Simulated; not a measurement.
# Into the molecule: 2,6-anthracene, thiolate ends, between Au electrodes

The density of states of 2,6-anthracene, thiolate ends, between Au electrodes, layer by layer along the current (PBE). Dotted lines bound the molecule, the dashed one is the Fermi level; the scale's end colour stands for higher values too. Spin–orbit coupling is left out.

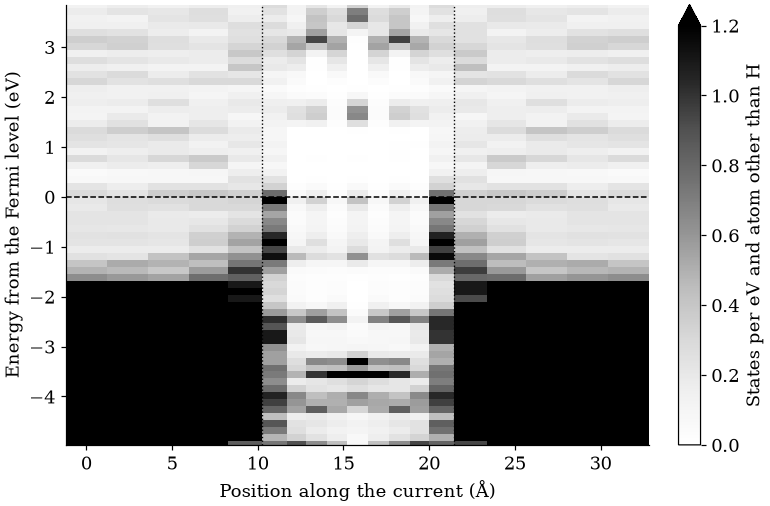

Within 0.15 eV of the Fermi level the electrodes' full layers have about 0.29 states per eV and atom. In the molecule's layers it is about 0.99 (S) and 0.056 to 0.30 (C), counted for each atom other than hydrogen. How many electrons get through, the map alone doesn't tell. Semilocal functionals put a molecule's levels too close to the Fermi level, which as a rule makes such junctions conduct too well.

Values given without a source come from calculations.

Measured cost: 7.8 min on 1 × NVIDIA GB200 with 16 threads of Arm Neoverse V2, shared host (SCF, transmission and DOS, PBE, H4Au37C7S, 98 atoms, k-mesh 4×4×1, cutoff 420 eV).
